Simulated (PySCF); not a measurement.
# C4H5B: the cost of one run

Programs: PySCF 2.14.0, with density-fitted response routines of our own. Each step states its level of theory. These are calculated values for one molecule in the gas phase, unless marked as measured. Atoms are numbered from 0 throughout.

## (1) The starting structure

10 atoms, charge 0, multiplicity 1; geometry from: GFN2-xTB. The atoms were then displaced at random by about 0.01 Å, so the start is not that level's minimum.

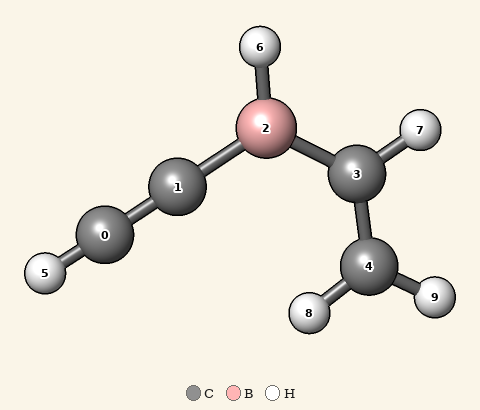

As it starts; carbon grey, boron pink, hydrogen white, atoms numbered.

## (2) Relaxing the molecule at PBE0-D3(BJ)/def2-SVP

What the job is given:

```
{"job": {"xc": "PBE0", "basis": "def2-SVP", "d3": "d3bj", "grid": 1, "shake": 0.01, "kind": "geom"}, "charge": 0, "multiplicity": 1}
C      2.334580    -0.693830     0.526680
C      1.428060     0.096960     0.224550
B      0.322080     1.066030    -0.152130
C     -1.084110     0.568980    -0.297440
C     -1.491420    -0.710500    -0.142570
H      3.081080    -1.331610     0.779010
H      0.622490     2.194930    -0.313220
H     -1.878680     1.287640    -0.550700
H     -0.769730    -1.462000     0.135030
H     -2.513930    -1.037540    -0.230290
```

Run with:

```sh
$ OMP_NUM_THREADS=1 python probes_run.py task.json out
```

The driver reads the jobs from task.json and runs them one after another.

Q: Estimate the wall time and peak memory of this first job on 1 thread of Arm Neoverse V1, shared host.

About 22 s, with a peak of 0.39 GiB.
